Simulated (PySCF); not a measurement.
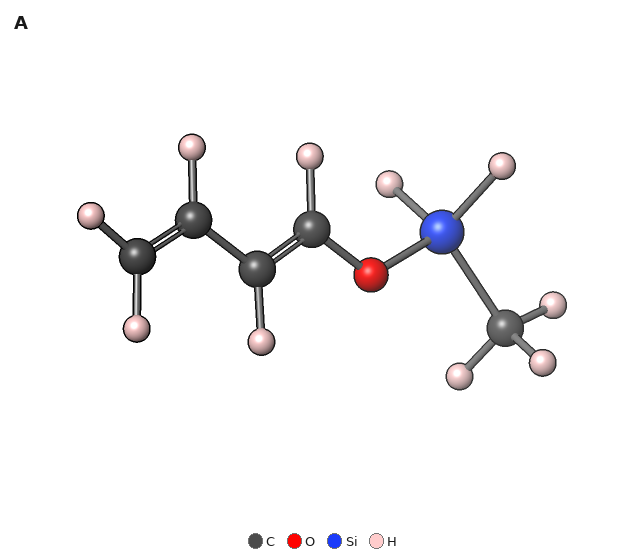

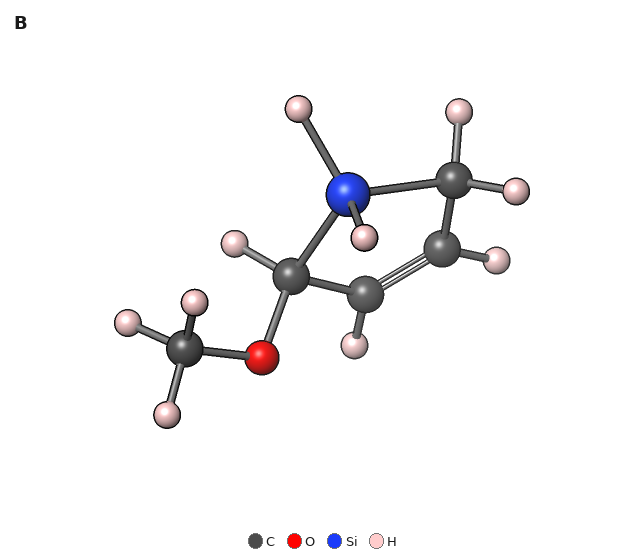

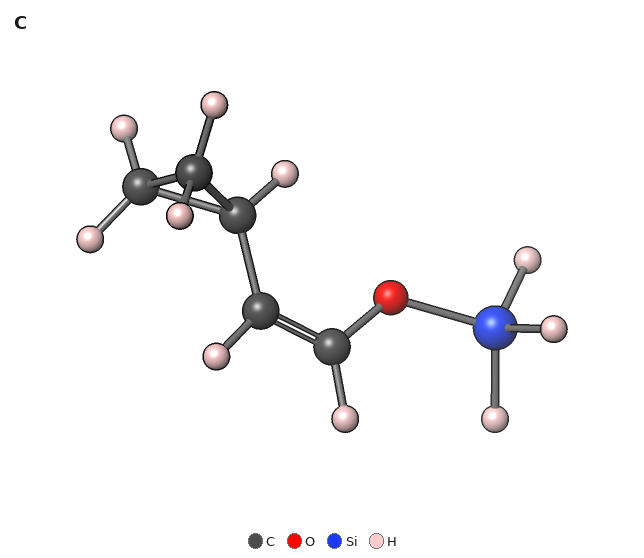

3 stationary structures of one formula. Geometries: PBE0-D3(BJ)/def2-SVP. Electronic energies: PBE0/pcSseg-1 (PySCF 2.14.0), without zero-point energy. No frequency run is at hand to confirm each as a minimum. Each is one conformer, not always the lowest.

**Are they conformers, stereoisomers or constitutional isomers?**

They are constitutional isomers of C5H10OSi: A `C=C/C=C/O[SiH2]C`, B `CO[C@@H]1C=CC[SiH2]1`, C `[SiH3]O/C=C\C1CC1`.

**Which is lowest in energy, and by how much?**

A is lowest; C lies 70.6 kJ/mol above it, B lies 96.2 kJ/mol above it.

Time and hardware: 3 timed runs behind this (PBE0/pcSseg-1 NMR shielding; inputs of 17 atoms) took 24 to 29 s of wall time each, on one thread of Arm Neoverse V1 or Arm Neoverse V2. The hosts were shared with other jobs.
